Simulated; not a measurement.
A free Mt atom; electrons: [Rn] 5f14 6d5 7s2 7d2 (high spin). Theory: scalar-relativistic Kohn-Sham, Wu-Cohen GGA, spin-polarised, spherical densities, finite nucleus (computed with the in-house radial solver).

```
Z 109
configuration [Rn] 5f14 6d5 7s2 7d2
relativity scalar-relativistic
functional wc,pbe
spin polarised
nucleus finite rms 6.0196 fm
c 137.035999084
```

The run was one of a batch (task.json lists them), launched with:
```bash
python run_ks.py task.json out
```

Wanted: the radial spin density.

The curve integrates to 7 unpaired electrons, held by 6d (+5) and 7d (+2). Its largest value, 3.80 electrons/bohr, lies near r = 1.5 bohr. Regions of the opposite sign hold 0.010 electrons in all, from the polarisation of filled shells.

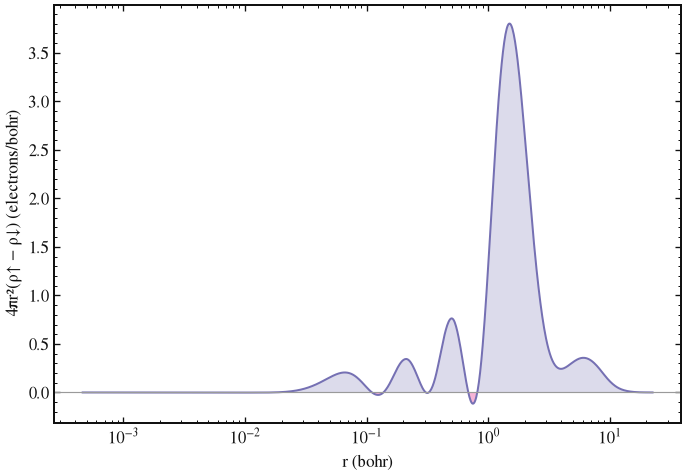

The run behind this took 0.37 s (wall time) on one thread (processor not recorded).
